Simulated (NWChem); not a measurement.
# Single-point calculation of Si2H5Cl

- system: Si2H5Cl, multiplicity 3, SMILES [SiH3][SiH2]Cl
- method: SVWN5/cc-pVDZ, UKS (NWChem 7.3.0)

The run did not end well. The geometry is that of the parent species in another charge or spin state. The geometry comes from this level: PBE0-D4/def2-TZVP.

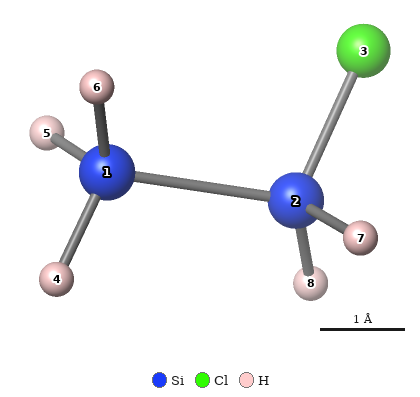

**Figure 1.** The structure (ball-and-stick view, seen at a tilt; atoms are numbered from 1 in the order of the input). Bond lengths as drawn: Cl–Si 2.06 Å, H–Si 1.48 to 1.49 Å and Si–Si 2.34 Å.

**Input file**
```python
from ase.io import read
from ase.calculators.nwchem import NWChem

system = read('input.xyz')

calc = NWChem(
    label='input',
    theory='dft',
    memory='2200 mb',
    basis='cc-pVDZ',
    basispar='spherical bse',
    dft={'xc': 'slater vwn_5', 'mult': '3', 'grid': 'xfine', 'convergence': 'energy 1e-08', 'iterations': '100', 'mulliken': None},
    task='energy',
)
system.calc = calc

print(f"energy = {system.get_potential_energy():.6f} eV")
```

**File input.xyz**
```
8

Si    -0.706500     0.881800    -0.390300
Si     0.573400    -0.938800     0.325900
Cl     2.431600    -0.252900     0.908000
H     -2.053000     0.410100    -0.813000
H     -0.034300     1.540700    -1.540000
H     -0.854500     1.855700     0.722100
H     -0.041800    -1.622800     1.491400
H      0.777200    -1.930900    -0.759900
```

**File input.nwi**
```
title "input"

permanent_dir input

scratch_dir input

start input

geometry units angstrom nocenter noautosym noautoz
  Si -7.0650000000000002e-01 8.8180000000000003e-01 -3.9029999999999998e-01
  Si 5.7340000000000002e-01 -9.3879999999999997e-01 3.2590000000000002e-01
  Cl 2.4316000000000000e+00 -2.5290000000000001e-01 9.0800000000000003e-01
  H  -2.0529999999999999e+00 4.1010000000000002e-01 -8.1299999999999994e-01
  H  -3.4299999999999997e-02 1.5407000000000000e+00 -1.5400000000000000e+00
  H  -8.5450000000000004e-01 1.8556999999999999e+00 7.2209999999999996e-01
  H  -4.1799999999999997e-02 -1.6228000000000000e+00 1.4914000000000001e+00
  H  7.7720000000000000e-01 -1.9309000000000001e+00 -7.5990000000000002e-01
end

memory 2200 mb

basis spherical bse noprint
   * library cc-pVDZ
end

dft
  xc slater vwn_5
  mult 3
  grid xfine
  convergence energy 1e-08
  iterations 100
  mulliken
end

task dft energy
```

Hardware: 1 thread of AMD EPYC (Zen 5), 32 GiB of memory available, shared host.

Launched with:
```bash
export ASE_NWCHEM_COMMAND="nwchem PREFIX.nwi > PREFIX.nwo"
python run.py
```

**What the program printed**
```
0:dft energy failed:Received an Error in Communication
--------------------------------------------------------------------------
MPI_ABORT was invoked on rank 0 in communicator MPI COMM 3 DUP FROM 0
  Proc: [[47920,0],0]
  Errorcode: -1

NOTE: invoking MPI_ABORT causes Open MPI to kill all MPI processes.
You may or may not see output from other processes, depending on
exactly when Open MPI kills them.
--------------------------------------------------------------------------
ase.calculators.calculator.CalculationFailed: Calculator "nwchem" failed with command "nwchem input.nwi > input.nwo" failed in . with error code 255
```

**Outcome**

```json
{"quantity": "outcome", "value": "not converged"}
{"quantity": "basis functions", "value": "79"}
{"quantity": "wall time", "value": "4.2 min"}
{"quantity": "peak memory", "value": "0.14 GiB"}
```

**Diagnosis**

The run did not converge. Its last values are not results. Notes on the run: dft energy failed.
